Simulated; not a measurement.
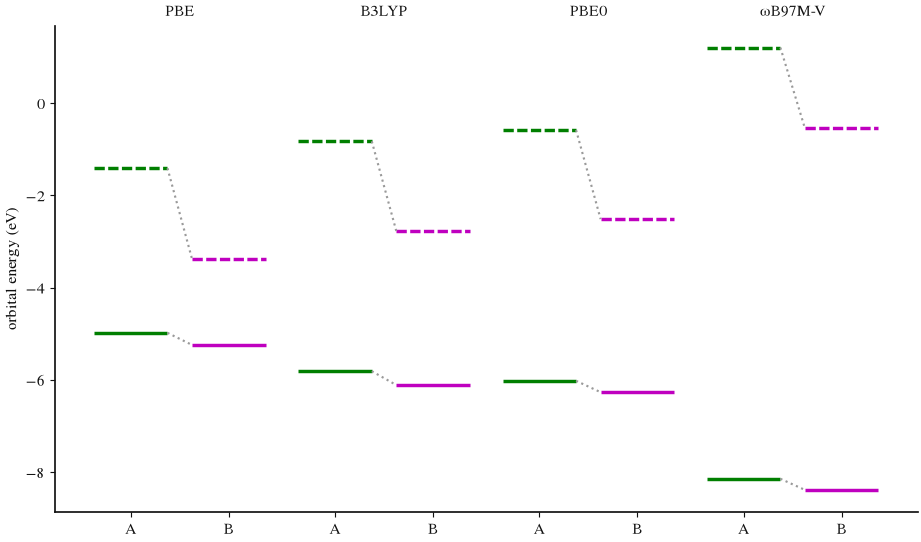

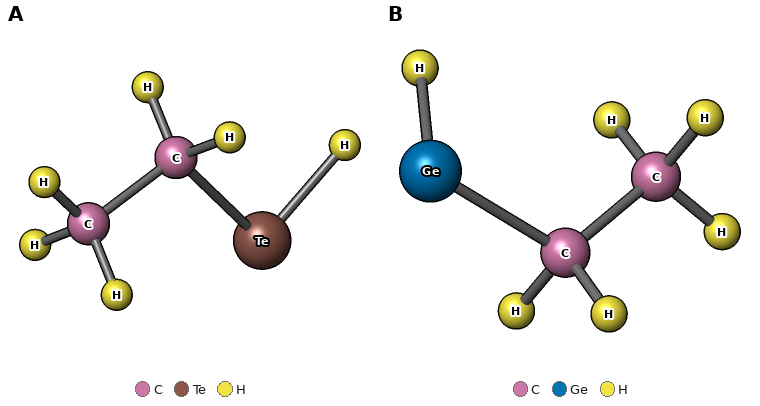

One change: A, C₂H₆Te (SMILES CC[TeH]), becomes B, C₂H₆Ge (SMILES C[CH2][GeH]). TeH on C is replaced by GeH. HOMO (solid) and LUMO (dashed) computed in def2-TZVPP at PBE0-D4/def2-TZVP geometries, both minima by their frequencies, gas phase. Empty levels above zero depend strongly on the basis.

> What does the change do to HOMO and LUMO?

PBE: the HOMO falls by 0.26 eV, the LUMO falls by 1.97 eV, and the separation goes from 3.57 to 1.86 eV. B3LYP: the HOMO falls by 0.30 eV, the LUMO falls by 1.95 eV, and the separation goes from 4.98 to 3.34 eV. PBE0: the HOMO falls by 0.25 eV, the LUMO falls by 1.93 eV, and the separation goes from 5.44 to 3.75 eV. ωB97M-V: the HOMO falls by 0.24 eV, the LUMO falls by 1.75 eV, and the separation goes from 9.35 to 7.84 eV.

> Do the functionals agree on the effect?

They agree on the direction for both levels; the HOMO shift lies between −0.30 and −0.24 eV and the LUMO shift between −1.97 and −1.75 eV, while the separations themselves differ by up to 6.0 eV between functionals.

Known limits of this run: core potentials past krypton; spin-orbit coupling is left out, and with Te it can shift these values.
